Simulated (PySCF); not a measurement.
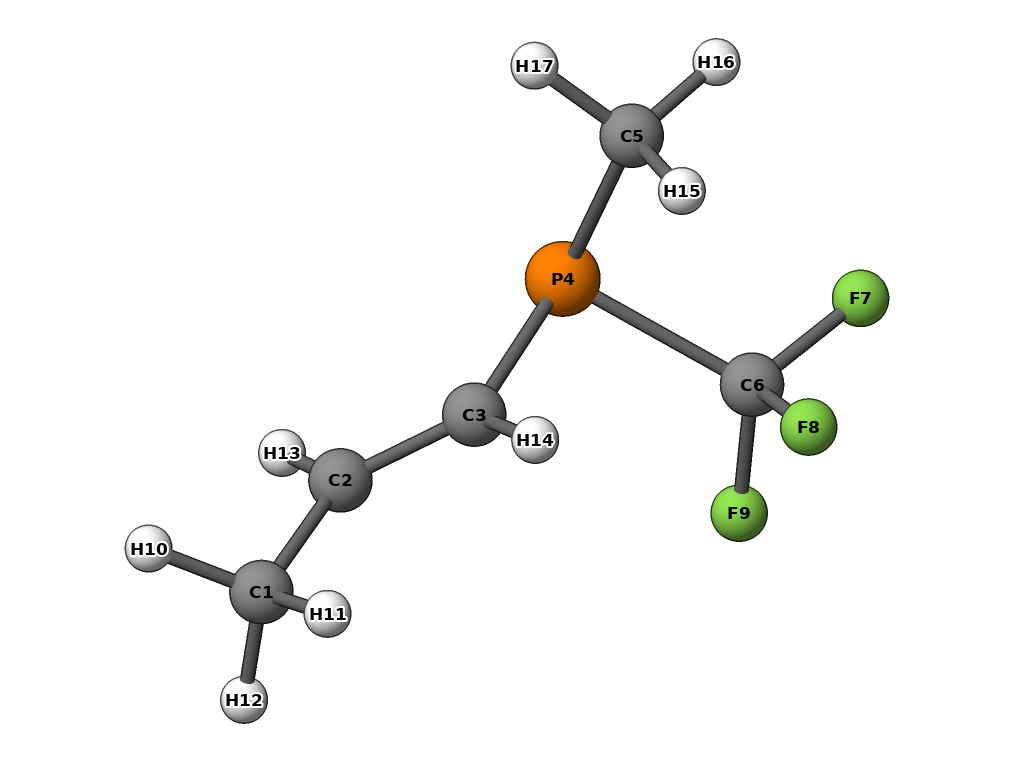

The questions are on IAO charges. The computed structure is the end point of a GFN2-xTB optimisation. No frequency run is at hand to confirm it as a minimum. Method: PBE0/pcSseg-1, gas phase (PySCF 2.14.0).

### Which atom carries the highest charge (most positive or least negative)?

C6 (0.62 e).

### And the lowest?

C5 (−0.62 e).

List the IAO charges.

```
atom  value (e)
  C1      −0.43
  C2      −0.09
  C3      −0.38
  P4       0.50
  C5      −0.62
  C6       0.62
  F7      −0.28
  F8      −0.29
  F9      −0.28
 H10       0.16
 H11       0.15
 H12       0.16
 H13       0.15
 H14       0.14
 H15       0.15
 H16       0.17
 H17       0.16
```

The geometry is semi-empirical. Around P such bond lengths and angles can be off by a tenth of an ångström or more and by several degrees, and values that hang on the shape move with them.

The PBE0/pcSseg-1 NMR shielding run behind this (17 atoms in its input) needed 86 s on one thread (processor not recorded).
